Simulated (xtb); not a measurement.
## Run report: C₃H₁₂GaN, energy and gradient calculation

System: C₃H₁₂GaN, SMILES C[CH](C)[GaH2-][NH3+].
Method: GFN0-xTB (xtb 6.7.1).

The geometry comes from this level: GFN2-xTB.

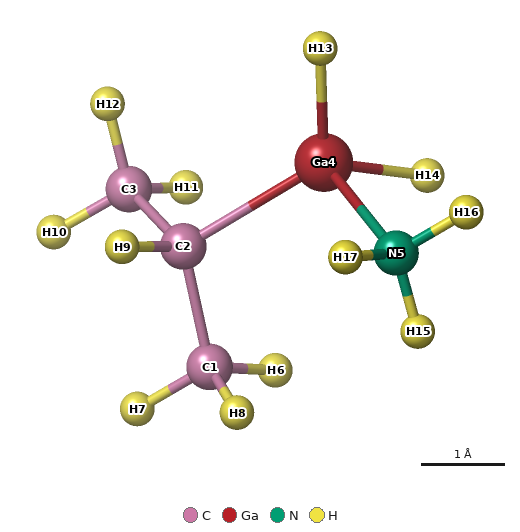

The structure (ball-and-stick view, seen at a tilt; atoms are numbered from 1 in the order of the input). Sticks mark near contacts. Bond lengths as drawn: C–C 1.53 to 1.54 Å, C–Ga 2.04 Å, C–H 1.09 to 1.10 Å, Ga–H 1.56 Å, Ga–N 2.18 Å and H–N 1.02 Å.

Input file (coord)
```
$coord angs
     0.4826700     0.9562900    -1.2676400  C
     0.8863200     0.1714300    -0.0132300  C
     2.0508200    -0.7740800    -0.3472600  C
    -0.6774800    -0.9369800     0.6830800  Ga
    -2.2822300     0.4919900     1.0702700  N
     0.0272300     0.2865800    -2.0004500  H
     1.3481600     1.4301000    -1.7352100  H
    -0.2401100     1.7385700    -1.0229100  H
     1.2590900     0.8936200     0.7302400  H
     2.9098000    -0.2263000    -0.7422700  H
     1.7391600    -1.5082800    -1.0945700  H
     2.3667800    -1.3167000     0.5476900  H
    -0.6784100    -1.5521700     2.1209800  H
    -1.5037000    -1.7815100    -0.3397900  H
    -2.5808600     0.9643700     0.2187000  H
    -3.0756000    -0.0356500     1.4326100  H
    -2.0316400     1.1987300     1.7597700  H
$end
```

Hardware: 1 thread of AMD EPYC (Zen 3), 64 GiB of memory available, shared host.

Run as:
```bash
xtb coord -c 0 --uhf 0 --json --grad --gfn 0 -P 1 > xtb.out
```

Log
```
* xtb version 6.7.1
   ID    Z sym.   atoms
    1    6 C      1-3
    2   31 Ga     4
    3    7 N      5
    4    1 H      6-17

           -------------------------------------------------
          |                Calculation Setup                |
           -------------------------------------------------

          program call               : xtb coord -c 0 --uhf 0 --json --grad --gfn 0 -P 1
          coordinate file            : coord
          omp threads                :                     1

           -------------------------------------------------
          |                 G F N 0 - x T B                 |
           -------------------------------------------------

      * Hamiltonian:
        H0-scaling (s, p, d)           2.000000    2.486800    2.270000
        zeta-weighting                 1.000000
      * Dispersion:
        s8                             2.850000
        a1                             0.800000
        a2                             4.600000
        s9                             0.000000
      * Repulsion:
        kExp                           1.500000
        rExp                           1.000000
      * Coulomb:
        alpha                          0.000000
        third order                    atomic
        anisotropic                    false
      * Polar bond correction:
        rad-shift                      0.053700
        strength                      -0.012900
        en-exp                         3.484700
        en-scale                       0.509700

          ...................................................
          :                      SETUP                      :
          :.................................................:
          :  # basis functions                  50          :
          :  # atomic orbitals                  49          :
          :  # shells                           35          :
          :  # electrons                        32          :
          :  electronic temp.          300.0000000     K    :
          :  accuracy                    1.0000000          :
          :  -> integral cutoff          0.2500000E+02      :
          :  -> integral neglect         0.1000000E-07      :
          ...................................................
  Checking positiv definite overlap ...  done.

         #    Occupation            Energy/Eh            Energy/eV
      -------------------------------------------------------------
         1        2.0000           -0.6933803             -18.8678
       ...           ...                  ...                  ...
        10        2.0000           -0.5205971             -14.1662
        11        2.0000           -0.5180764             -14.0976
        12        2.0000           -0.4903602             -13.3434
        13        2.0000           -0.4862486             -13.2315
        14        2.0000           -0.4780058             -13.0072
        15        2.0000           -0.4702093             -12.7950
        16        2.0000           -0.4107170             -11.1762 (HOMO)
        17                         -0.2106663              -5.7325 (LUMO)
        18                         -0.1769693              -4.8156
        19                         -0.1621641              -4.4127
        20                         -0.1577685              -4.2931
        21                         -0.1311393              -3.5685
       ...                                ...                  ...
        49                          1.6531590              44.9847
      -------------------------------------------------------------
                  HL-Gap            0.2000508 Eh            5.4437 eV
             Fermi-level            0.0000000 Eh            0.0000 eV

 EHT (total)                   0 d,  0 h,  0 min,  0.008 sec
 EHT setup                      ...        0 min,  0.000 sec (  2.934%)
 Coordination number            ...        0 min,  0.000 sec (  1.649%)
 EEQ model density              ...        0 min,  0.000 sec (  1.633%)
 D4 Dispersion                  ...        0 min,  0.000 sec (  5.474%)
 Integral evaluation            ...        0 min,  0.002 sec ( 28.426%)
 Cholesky factorization         ...        0 min,  0.000 sec (  1.622%)
 Zeroth order Hamiltonian       ...        0 min,  0.001 sec (  9.261%)
 Gradient calculation           ...        0 min,  0.004 sec ( 46.014%)

         :::::::::::::::::::::::::::::::::::::::::::::::::::::
         ::                     SUMMARY                     ::
         :::::::::::::::::::::::::::::::::::::::::::::::::::::
         :: total energy             -17.197357186782 Eh    ::
         :: gradient norm              0.021000517843 Eh/a0 ::
         :: HOMO-LUMO gap              5.443658720414 eV    ::
         ::.................................................::
         :: H0 energy                -17.310865566924 Eh    ::
         :: repulsion energy           0.221225378619 Eh    ::
         :: electrostat energy        -0.103032305442 Eh    ::
         :: -> Gsolv                   0.000000000000 Eh    ::
         ::    -> Gsasa                0.000000000000 Eh    ::
         ::    -> Gshift               0.000000000000 Eh    ::
         :: dispersion energy         -0.004684693035 Eh    ::
         :: short-range corr.         -0.000000000000 Eh    ::
         :: add. restraining           0.000000000000 Eh    ::
         :: total charge               0.000000000000 e     ::
         :::::::::::::::::::::::::::::::::::::::::::::::::::::

           -------------------------------------------------
          |                Property Printout                |
           -------------------------------------------------

    * Orbital Energies and Occupations

         #    Occupation            Energy/Eh            Energy/eV
      -------------------------------------------------------------
         1        2.0000           -0.6933803             -18.8678
       ...           ...                  ...                  ...
         4        2.0000           -0.5886489             -16.0180
         5        2.0000           -0.5627204             -15.3124
         6        2.0000           -0.5622598             -15.2999
         7        2.0000           -0.5504431             -14.9783
         8        2.0000           -0.5422881             -14.7564
         9        2.0000           -0.5281257             -14.3710
        10        2.0000           -0.5205971             -14.1662
        11        2.0000           -0.5180764             -14.0976
        12        2.0000           -0.4903602             -13.3434
        13        2.0000           -0.4862486             -13.2315
        14        2.0000           -0.4780058             -13.0072
        15        2.0000           -0.4702093             -12.7950
        16        2.0000           -0.4107170             -11.1762 (HOMO)
        17                         -0.2106663              -5.7325 (LUMO)
        18                         -0.1769693              -4.8156
        19                         -0.1621641              -4.4127
        20                         -0.1577685              -4.2931
        21                         -0.1311393              -3.5685
        22                         -0.1287289              -3.5029
        23                         -0.1179181              -3.2087
        24                         -0.1109864              -3.0201
        25                         -0.1026268              -2.7926
        26                         -0.0945554              -2.5730
        27                         -0.0854621              -2.3255
       ...                                ...                  ...
        49                          1.6531590              44.9847
      -------------------------------------------------------------
                  HL-Gap            0.2000508 Eh            5.4437 eV
             Fermi-level            0.0000000 Eh            0.0000 eV

     #   Z          covCN         q      C6AA      α(0)
     1   6 C        3.772    -0.356    31.439     8.087
     2   6 C        3.724    -0.046    24.050     7.085
     3   6 C        3.780    -0.384    32.214     8.184
     4  31 Ga       3.412     0.536   239.602    33.897
     5   7 N        3.283    -1.311    69.639    12.495
     6   1 H        0.924     0.095     1.836     2.119
     7   1 H        0.924     0.104     1.745     2.066
     8   1 H        0.924     0.103     1.755     2.072
     9   1 H        0.923     0.051     2.309     2.376
    10   1 H        0.924     0.111     1.684     2.030
    11   1 H        0.924     0.094     1.841     2.122
    12   1 H        0.924     0.084     1.938     2.177
    13   1 H        0.902    -0.052     4.139     3.183
    14   1 H        0.902    -0.047     4.025     3.139
    15   1 H        0.860     0.342     0.601     1.215
    16   1 H        0.860     0.335     0.618     1.232
    17   1 H        0.860     0.341     0.603     1.216

 Mol. C6AA /au·bohr⁶  :       3063.869093
 Mol. C8AA /au·bohr⁸  :     116369.943217
 Mol. α(0) /au        :         94.694398

Wiberg/Mayer (AO) data.
largest (>0.10) Wiberg bond orders for each atom

 ---------------------------------------------------------------------------
     #   Z sym  total        # sym  WBO       # sym  WBO       # sym  WBO
 ---------------------------------------------------------------------------
     1   6 C    3.979 --     2 C    1.025     7 H    0.976     8 H    0.976
                             6 H    0.971
     2   6 C    3.721 --     1 C    1.025     3 C    1.023     9 H    0.971
                             4 Ga   0.659
     3   6 C    3.979 --     2 C    1.023    10 H    0.977    11 H    0.974
                            12 H    0.973
     4  31 Ga   2.799 --    14 H    0.828    13 H    0.827     2 C    0.659
                             5 N    0.361
     5   7 N    3.284 --    17 H    0.967    15 H    0.967    16 H    0.964
                             4 Ga   0.361
     6   1 H    0.982 --     1 C    0.971
     7   1 H    0.982 --     1 C    0.976
     8   1 H    0.982 --     1 C    0.976
     9   1 H    0.994 --     2 C    0.971
    10   1 H    0.982 --     3 C    0.977
    11   1 H    0.982 --     3 C    0.974
    12   1 H    0.983 --     3 C    0.973
    13   1 H    0.860 --     4 Ga   0.827
    14   1 H    0.857 --     4 Ga   0.828
    15   1 H    0.972 --     5 N    0.967
    16   1 H    0.972 --     5 N    0.964
    17   1 H    0.973 --     5 N    0.967
 ---------------------------------------------------------------------------

Topologies differ in total number of bonds
Writing topology from bond orders to xtbtopo.mol

 dipole moment from electron density (au)
     X       Y       Z
  -1.5760   1.6825   0.3862  total (Debye):    5.941

           -------------------------------------------------
          | TOTAL ENERGY              -17.197357186782 Eh   |
          | GRADIENT NORM               0.021000517843 Eh/α |
          | HOMO-LUMO GAP               5.443658720414 eV   |
           -------------------------------------------------

------------------------------------------------------------------------
------------------------------------------------------------------------
 total:
 *  cpu-time:     0 d,  0 h,  0 min,  0.030 sec
 * ratio c/w:     1.000 speedup
 SCF:
 *  cpu-time:     0 d,  0 h,  0 min,  0.008 sec
 * ratio c/w:     1.000 speedup
```

Standard error
```
normal termination of xtb
```

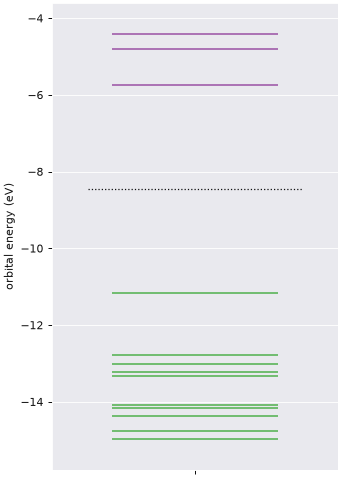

Orbital energies near the frontier; the dotted line parts filled from empty levels, and levels within 0.02 eV of each other stand side by side. Highest filled −11.18 eV, lowest empty −5.73 eV, 5.45 eV apart.

Results in brief

- outcome: converged
- electrons treated: 32
- total energy: −17.197357 hartree
- dispersion energy: −0.004685 hartree
- basis functions: 50
- largest force: 0.615 eV/Å
- HOMO: −11.18 eV
- LUMO: −5.73 eV
- dipole moment: 5.94 D
- peak memory: 0.07 GiB
